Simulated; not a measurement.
# TaN/MgO/TaN, plane by plane

A film of MgO between TaN on both sides, with empty space beyond the electrodes. The picture shows the structure after relaxing the atoms with PBE.

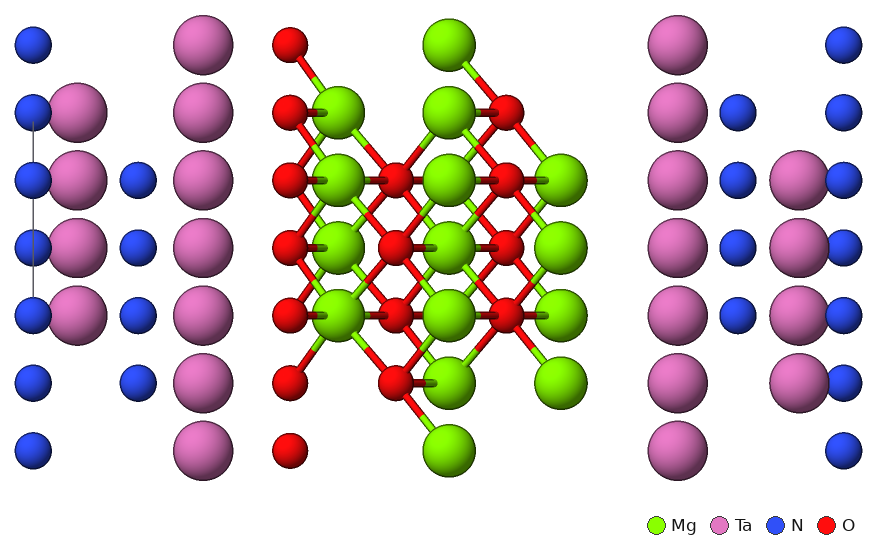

MgO has the rock-salt structure here. Left to right the picture shows four planes of TaN, six planes that each hold Mg or O, and four planes of TaN. From its first to its last plane the MgO film measures 6.02 Å. Next to it the electrodes' nearest planes stand 1.93 Å away on the left and 2.60 Å on the right. To share one net in the plane, the materials are stretched (+) or compressed (−) along the interface: TaN by −3.9 %.

```
plane  atoms  distance to the next (Å)
    1    1 N                      0.98
    2   1 Ta                      1.35
    3    1 N                      1.44
    4   1 Ta                      1.93
    5    1 O                      1.07
    6   1 Mg                      1.28
    7    1 O                      1.18
    8   1 Mg                      1.27
    9    1 O                      1.21
   10   1 Mg                      2.60
   11   1 Ta                      1.34
   12    1 N                      1.37
   13   1 Ta                      0.98
   14    1 N
```

Cost of the run (relaxation of atoms, PBE, Mg3Ta4N4O3, 14 atoms, k-mesh 12×12×1, cutoff 420 eV): 61 s of wall time on 4 threads of Arm Neoverse V1, shared host.
